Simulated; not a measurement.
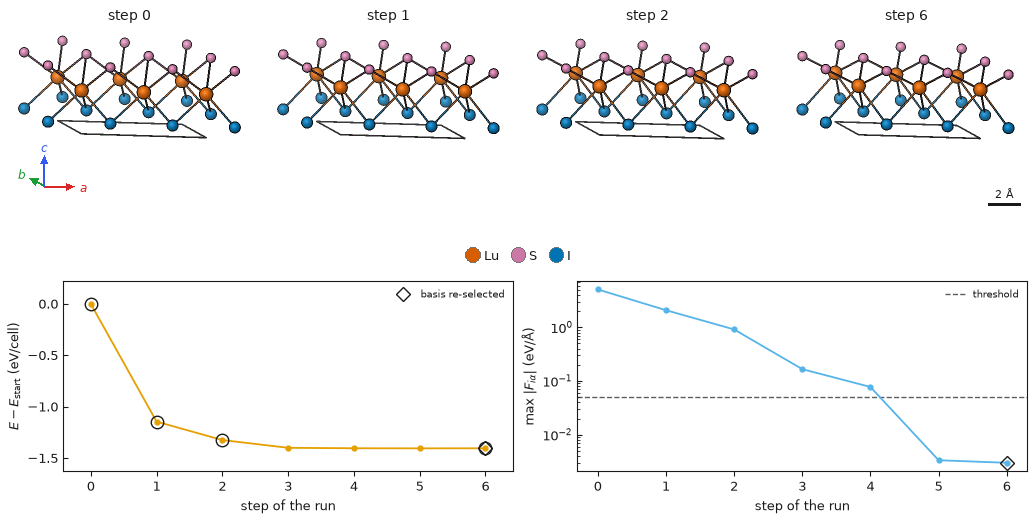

Frames of a relaxation of a slab of composition LuSI (coarse preliminary run), marked on the history of the run. The picture is a ball-and-stick view of the 2 × 1 repeat of the cell, outlined in the plane, without the vacuum, seen slightly off an axis.

Level of theory: DFT PBE+D3(BJ), scalar-relativistic, plane waves, PAW. Set-up: plane-wave cutoff 420 eV; k-point mesh 6 × 6 × 1; occupations gaussian; smearing width 0.1 eV; no spin polarisation; cell and atoms relaxed; force threshold 0.05 eV/Å; at most 80 steps.

Describe the path.

The energy falls by 1.404 eV per cell of the calculation in 5 accepted moves (6 points after the start). Largest force component: 5.1 eV/Å at the start, 0.003 eV/Å at the end. At 1 point the geometry stayed and the basis and grid were re-selected for the new cell (energy shift of 0.6 meV per cell of the calculation at most each time). The atom that moves furthest relative to the cell and the layer's centre is the Lu atom (0.30 Å along the normal (+c)). Largest moves by element: Lu 0.30 Å, S 0.24 Å, I 0.06 Å. In the plane the drawn cell goes a 7.986 → 7.813 Å (−2.2 %), b 3.993 → 3.906 Å (−2.2 %). Among the contacts that change: Lu–S 2.947 → 2.599 Å, I–Lu 2.947 → 3.149 Å. Among the angles between lasting bonds that change: S–Lu–S 85.3° → 97.5°, Lu–S–Lu 85.3° → 97.5°, I–Lu–I 85.3° → 76.7°. Cost: 42 s on 2 threads of Arm Neoverse V1, with other jobs on the host, peak memory 0.63 GiB. From step 0 to 1: the Lu atom moves most (0.20 Å), energy −1.145 eV per cell of the calculation. From step 1 to 2: the Lu atom moves most (0.07 Å), energy −0.179 eV per cell of the calculation. From step 2 to 6: the S atom moves most (0.05 Å), energy −80.0 meV per cell of the calculation.

```json
{"step": "0", "E − E(0), meV/atom": "0.00", "largest force component, eV/Å": "5.0795", "note": ""}
{"step": "1", "E − E(0), meV/atom": "-381.72", "largest force component, eV/Å": "2.0848", "note": ""}
{"step": "2", "E − E(0), meV/atom": "-441.40", "largest force component, eV/Å": "0.9134", "note": ""}
{"step": "3", "E − E(0), meV/atom": "-466.56", "largest force component, eV/Å": "0.1662", "note": ""}
{"step": "4", "E − E(0), meV/atom": "-467.98", "largest force component, eV/Å": "0.0774", "note": ""}
{"step": "5", "E − E(0), meV/atom": "-468.29", "largest force component, eV/Å": "0.0033", "note": ""}
{"step": "6", "E − E(0), meV/atom": "-468.08", "largest force component, eV/Å": "0.0030", "note": "same geometry, new basis"}
```
